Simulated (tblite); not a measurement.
Geometry relaxation, with input and output: C₄H₆BF₂Si (part 1 of 2)

The run: geometry relaxation of C₄H₆BF₂Si, multiplicity 2. Method and program: GFN2-xTB geometry optimisation, gas phase (tblite 0.8.0).

It belongs to a series of runs on one base structure; here: H removed from sp3 C.

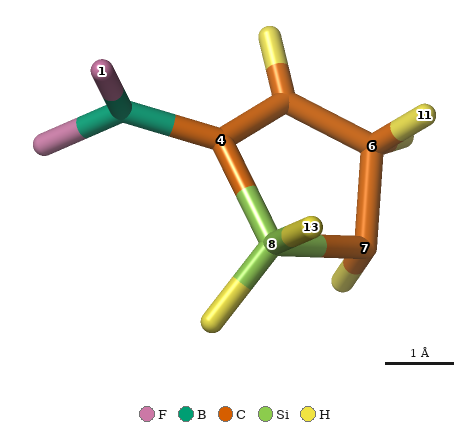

Figure 1. The input geometry (stick view, seen at a tilt; atoms are numbered from 1 in the order of the input).

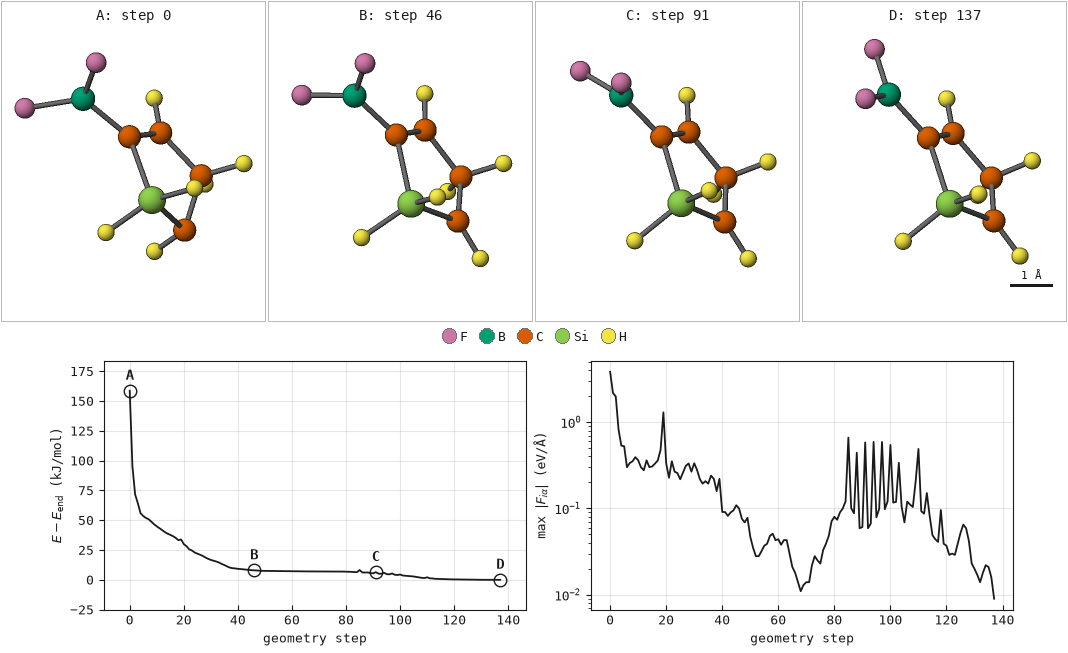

Figure 2. Frames of the relaxation (ball-and-stick view, seen at a tilt) above the curves, on which the letters mark them (steps are counted from 0).

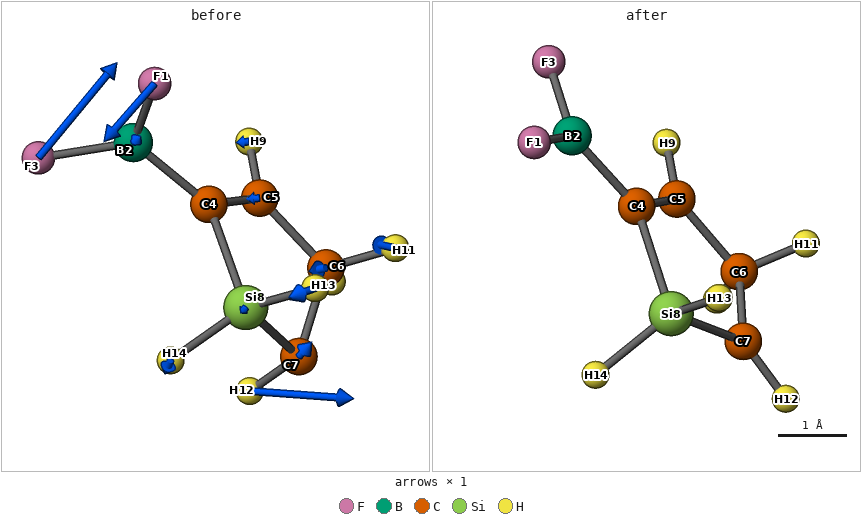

Figure 3. Before (left) and after (right) the relaxation, at one scale (ball-and-stick view, seen at a tilt). The blue arrows give the displacements, at true length. After 137 geometry steps the energy has fallen by 158.7 kJ/mol. The largest force component goes from 3.8 to 0.009 eV/Å. The largest move after the best rigid fit is that of F3, 1.88 Å. Largest moves by element: F 1.88 Å, H 1.69 Å, C 0.37 Å, B 0.21 Å, Si 0.13 Å. Distances before and after: F1–B2 1.466 → 1.327 Å, B2–F3 1.455 → 1.327 Å, C7–Si8 1.911 → 1.853 Å, C5–C6 1.450 → 1.494 Å. Among the angles that change: Si8–C7–H12 112.0° → 129.5°, C6–C7–Si8 96.6° → 112.0°, C6–C7–H12 110.8° → 118.4°. (Atoms are counted from 1 in the order of the input.)

The input and output of the run follow.

**Input**
```
{"job": {"kind": "relax", "xc": "GFN2-xTB", "basis": "xTB"}, "charge": 0, "multiplicity": 2}
F      3.102800    -0.444400     1.020400
B      2.256400    -0.563600    -0.170500
F      2.952900    -0.511000    -1.447400
C      0.751700    -0.279400     0.010300
C     -0.274900    -1.116900     0.067800
C     -1.591500    -0.534900     0.242800
C     -1.694200     0.866500    -0.321300
Si     0.050500     1.442300     0.205700
H     -0.102100    -2.216200    -0.044300
H     -2.340200    -1.148700    -0.339500
H     -1.976000    -0.592400     1.287900
H     -1.806100     0.840300    -1.407800
H      0.044500     1.883700     1.612200
H      0.625600     2.374300    -0.738600
```

The first line tells a small driver script what to run in tblite; the rest is the geometry in Å.

Run as:
```bash
OMP_NUM_THREADS=1 python <driver script> task.json out
```

**The program's output**
```
step      E/eV     max force
  0    -652.80298    3.988
  1    -653.45991    2.316
  2    -653.70465    2.042
  3    -653.78096    0.899
  4    -653.86787    0.616
  5    -653.89236    0.536
  6    -653.90933    0.354
  7    -653.92059    0.408
  8    -653.94178    0.482
  9    -653.96394    0.414
 10    -653.98200    0.382
 11    -653.99801    0.335
 12    -654.01468    0.366
 13    -654.03238    0.364
 14    -654.04602    0.315
 15    -654.05611    0.313
 16    -654.06756    0.350
 17    -654.08268    0.384
 18    -654.10260    0.514
 19    -654.09660    1.463
 20    -654.13680    0.352
 21    -654.15510    0.344
 22    -654.18227    0.428
 23    -654.19218    0.346
 24    -654.20921    0.338
 25    -654.21964    0.252
 26    -654.22879    0.319
 27    -654.23972    0.332
 28    -654.25301    0.333
 29    -654.26491    0.320
 30    -654.27419    0.340
 31    -654.28111    0.284
 32    -654.28809    0.260
 33    -654.29668    0.218
 34    -654.30919    0.234
 35    -654.31876    0.256
 36    -654.33062    0.331
 37    -654.34087    0.297
 38    -654.34625    0.170
 39    -654.34810    0.263
 40    -654.35165    0.114
 41    -654.35364    0.110
 42    -654.35599    0.099
 43    -654.35871    0.094
 44    -654.36142    0.097
 45    -654.36339    0.141
 46    -654.36503    0.138
 47    -654.36663    0.126
 48    -654.36812    0.075
 49    -654.36920    0.083
 50    -654.36978    0.057
 51    -654.37007    0.049
 52    -654.37026    0.039
 53    -654.37043    0.032
 54    -654.37062    0.036
 55    -654.37085    0.040
 56    -654.37114    0.049
 57    -654.37146    0.056
 58    -654.37178    0.058
 59    -654.37213    0.051
 60    -654.37253    0.056
 61    -654.37296    0.048
 62    -654.37337    0.044
 63    -654.37371    0.044
 64    -654.37397    0.033
 65    -654.37412    0.023
 66    -654.37420    0.019
 67    -654.37425    0.016
 68    -654.37428    0.011
 69    -654.37431    0.013
 70    -654.37433    0.015
 71    -654.37437    0.019
 72    -654.37443    0.028
 73    -654.37453    0.032
 74    -654.37464    0.026
 75    -654.37474    0.025
 76    -654.37486    0.033
 77    -654.37502    0.039
 78    -654.37527    0.048
 79    -654.37563    0.071
 80    -654.37613    0.081
 81    -654.37687    0.083
 82    -654.37797    0.101
 83    -654.37950    0.105
 84    -654.38108    0.133
 85    -654.36225    1.001
 86    -654.38286    0.119
 87    -654.38397    0.112
 88    -654.38313    0.636
 89    -654.38843    0.079
 90    -654.39077    0.081
 91    -654.38047    0.846
 92    -654.39346    0.075
 93    -654.39503    0.084
 94    -654.38550    0.837
 95    -654.39791    0.091
 96    -654.39956    0.112
 97    -654.39194    0.830
 98    -654.40324    0.115
 99    -654.40523    0.138
100    -654.40127    0.736
101    -654.41001    0.139
102    -654.41193    0.146
103    -654.41433    0.439
104    -654.41671    0.152
105    -654.41819    0.087
106    -654.42269    0.187
107    -654.42580    0.123
108    -654.43030    0.143
109    -654.43183    0.229
110    -654.42540    0.525
111    -654.43432    0.099
112    -654.43548    0.093
113    -654.43851    0.188
114    -654.43944    0.111
115    -654.44008    0.063
116    -654.44079    0.059
117    -654.44168    0.055
118    -654.44263    0.114
119    -654.44328    0.054
120    -654.44368    0.039
121    -654.44385    0.036
122    -654.44407    0.036
123    -654.44432    0.033
124    -654.44458    0.056
125    -654.44491    0.069
126    -654.44536    0.097
127    -654.44603    0.083
128    -654.44658    0.056
129    -654.44685    0.026
130    -654.44695    0.024
131    -654.44700    0.022
132    -654.44705    0.022
133    -654.44711    0.024
134    -654.44718    0.030
135    -654.44726    0.029
136    -654.44733    0.020
137    -654.44736    0.010
```

**Trajectory as extended XYZ (Å, eV, eV/Å), 16 of the 138 frames kept, from step=0 to step=137**
```
14
Properties=species:S:1:pos:R:3:forces:R:3 step=0 energy=-652.80298
F     3.1028   -0.4444    1.0204   -1.5840  -0.4410  -2.9470
B     2.2564   -0.5636   -0.1705    2.4850   1.1700   0.0530
F     2.9529   -0.5110   -1.4474   -1.4650  -0.2880   3.1770
C     0.7517   -0.2794    0.0103    1.2830  -0.6410  -0.3050
C    -0.2749   -1.1169    0.0678    1.2570  -1.3340  -0.1210
C    -1.5915   -0.5349    0.2428   -3.8260  -0.9420  -0.6130
C    -1.6942    0.8665   -0.3213    2.4660  -0.5170   0.2120
Si    0.0505    1.4423    0.2057   -0.7650   1.4450   0.1860
H    -0.1021   -2.2162   -0.0443   -0.5520   0.9400   0.2220
H    -2.3402   -1.1487   -0.3395    0.4510   0.0610   0.5230
H    -1.9760   -0.5924    1.2879    0.5330   0.1740  -0.3960
H    -1.8061    0.8403   -1.4078   -0.5740   0.2210   0.3060
H     0.0445    1.8837    1.6122    0.1040  -0.0880  -0.1850
H     0.6256    2.3743   -0.7386    0.1880   0.2380  -0.1130
14
Properties=species:S:1:pos:R:3:forces:R:3 step=9 energy=-653.96394
F     3.1178   -0.4756    0.9032    0.0620   0.0380   0.0320
B     2.2777   -0.4797   -0.1207   -0.3930  -0.0930   0.0590
F     2.8869   -0.5396   -1.2984   -0.0530   0.0180   0.0660
C     0.7521   -0.2864    0.0424    0.2390  -0.2350  -0.0270
C    -0.2584   -1.1653    0.0641    0.3210   0.2610  -0.0050
C    -1.6617   -0.6165    0.1698    0.2990   0.1920  -0.0120
C    -1.5415    0.7755   -0.3694   -0.1920   0.0210  -0.1000
Si    0.0738    1.5172    0.1804   -0.0430  -0.3110  -0.1250
H    -0.1367   -2.2391   -0.0036    0.0690   0.0540   0.0520
H    -2.3906   -1.2454   -0.3302   -0.0600  -0.0290  -0.2250
H    -1.9275   -0.5913    1.2296   -0.0640   0.0190   0.0990
H    -1.9713    0.9538   -1.3465   -0.1780   0.1070   0.2050
H     0.0929    1.9125    1.6027    0.0460   0.0500  -0.1900
H     0.6858    2.4796   -0.7454   -0.0520  -0.0930   0.1710
14
Properties=species:S:1:pos:R:3:forces:R:3 step=18 energy=-654.10260
F     3.1905   -0.4698    0.9363   -0.1290   0.0360  -0.0590
B     2.3062   -0.4999   -0.0520   -0.3400  -0.0890  -0.0270
F     2.8671   -0.5736   -1.2559    0.0330   0.0050   0.1270
C     0.7780   -0.3163    0.0865    0.2620  -0.0580  -0.0350
C    -0.2382   -1.1823    0.0907    0.4790   0.1740  -0.0700
C    -1.6418   -0.6286    0.0841    0.4630  -0.0210  -0.0690
C    -1.5424    0.7594   -0.4272   -0.0500  -0.0500   0.2510
Si    0.0801    1.4668    0.0926    0.0880  -0.1750  -0.0950
H    -0.0903   -2.2514    0.0864   -0.1050  -0.0820   0.0610
H    -2.3230   -1.2615   -0.4749   -0.1710  -0.0810  -0.0010
H    -1.9396   -0.5895    1.1369   -0.3340  -0.1420   0.0220
H    -2.3086    1.1276   -1.0697   -0.2690   0.2570  -0.1040
H     0.1425    1.9460    1.4672   -0.0480   0.1020   0.3490
H     0.7187    2.4726   -0.7231    0.1210   0.1220  -0.3510
14
Properties=species:S:1:pos:R:3:forces:R:3 step=27 energy=-654.23972
F     3.1701   -0.4507    0.9858   -0.0590  -0.0160   0.0000
B     2.3315   -0.5224   -0.0400   -0.0830   0.1360   0.0170
F     2.9569   -0.6361   -1.2068   -0.0290  -0.0490   0.0680
C     0.8149   -0.2928    0.0493    0.0170  -0.0150   0.0250
C    -0.1994   -1.1542    0.1009    0.0660  -0.0150   0.0680
C    -1.6007   -0.6324    0.0186   -0.0410  -0.0810   0.0320
C    -1.5643    0.7983   -0.3481   -0.2840   0.0410  -0.0030
Si    0.1065    1.4817    0.0340   -0.0010  -0.1500  -0.0810
H    -0.0700   -2.2235    0.1898    0.0100  -0.0550  -0.0520
H    -2.1990   -1.2471   -0.6511   -0.0970  -0.0580  -0.3120
H    -2.1142   -0.7237    0.9831    0.0530  -0.1040   0.2100
H    -2.4979    1.2704   -0.6249    0.2220   0.0170   0.0450
H     0.1216    1.9719    1.4181    0.1790   0.1990   0.0570
H     0.7432    2.3602   -0.9310    0.0450   0.1500  -0.0720
14
Properties=species:S:1:pos:R:3:forces:R:3 step=37 energy=-654.34087
F     3.0614   -0.3991    1.0839    0.0680  -0.0050   0.0220
B     2.2973   -0.5186    0.0065    0.1450   0.0990   0.0450
F     2.9979   -0.7217   -1.1035   -0.0650  -0.0150   0.0620
C     0.7887   -0.2794    0.0294    0.0070   0.0040  -0.0220
C    -0.2009   -1.1664    0.0869   -0.0680   0.0120   0.0570
C    -1.6136   -0.6747   -0.0085    0.0000  -0.0150  -0.1020
C    -1.6015    0.7988   -0.1218   -0.0740   0.0650   0.0800
Si    0.1001    1.5020   -0.0259    0.2200  -0.1820   0.0820
H    -0.0437   -2.2320    0.2005   -0.0220   0.0320  -0.0970
H    -2.0764   -1.1115   -0.9020   -0.1030  -0.0820  -0.0300
H    -2.2174   -1.0309    0.8367    0.0130   0.0780  -0.0070
H    -2.5277    1.3363   -0.2165   -0.1020  -0.0620  -0.0100
H     0.3572    2.2156    1.2311    0.0500   0.0370   0.0640
H     0.6780    2.2812   -1.1190   -0.0700   0.0330  -0.1440
```

Cost: the GFN2-xTB geometry optimisation behind this (14 atoms in its input) took 0.74 s on one thread of Arm Neoverse V2, with a peak memory of 0.18 GiB. The host was shared, so the time is rough.
